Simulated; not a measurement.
Consider ClH$_{3}$Sn.

```yaml
atoms:
  - { symbol: Sn, position_ang: [0.0004, 0.0000, -0.0673] }
  - { symbol: Cl, position_ang: [0.0001, 0.0000, 2.3070] }
  - { symbol: H, position_ang: [1.6430, 0.0000, -0.5224] }
  - { symbol: H, position_ang: [-0.8209, 1.4225, -0.5228] }
  - { symbol: H, position_ang: [-0.8209, -1.4225, -0.5228] }
```

Core potentials replace the inner electrons of Sn.

The calculation used RKS PBE0/def2-SVPD.

Q: What can the converged electron density and electron localisation function tell about the bonding?

A: Sn–Cl (2.37 Å): ρ is about 0.52 e/Å³ halfway; the ELF peaks at about 0.85 in the valence shell of Cl, 0.9 Å from its nucleus, and drops to about 0.15 between the two atoms.
Sn–H (1.70 Å): ρ at the midpoint is about 1.2 e/Å³; the ELF climbs to about 1 towards the hydrogen.

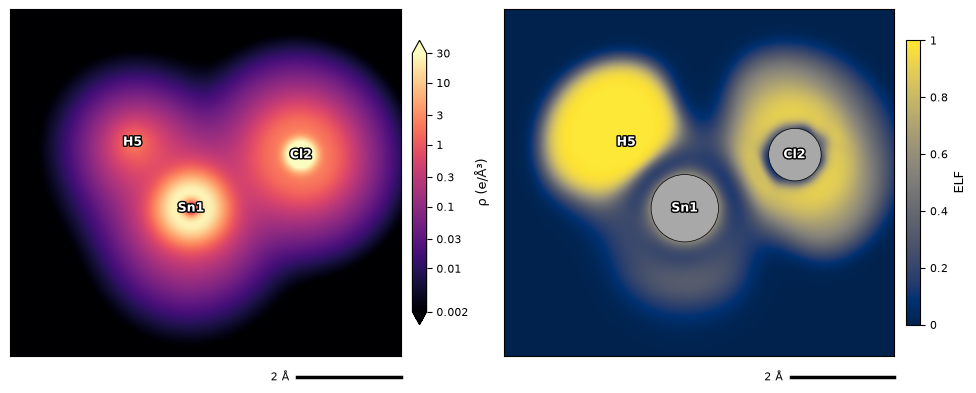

Computed electron density and electron localisation function on the plane of atoms Cl2, Sn1 and H5, in this order. Grey discs cover the atomic cores in the ELF map. 

The PBE0/def2-SVPD relaxation behind this (5 atoms in its input) took 22 s (wall time) on one thread of Arm Neoverse V1, with a peak memory of 0.16 GiB. The host was shared with other jobs. The program was a development build.
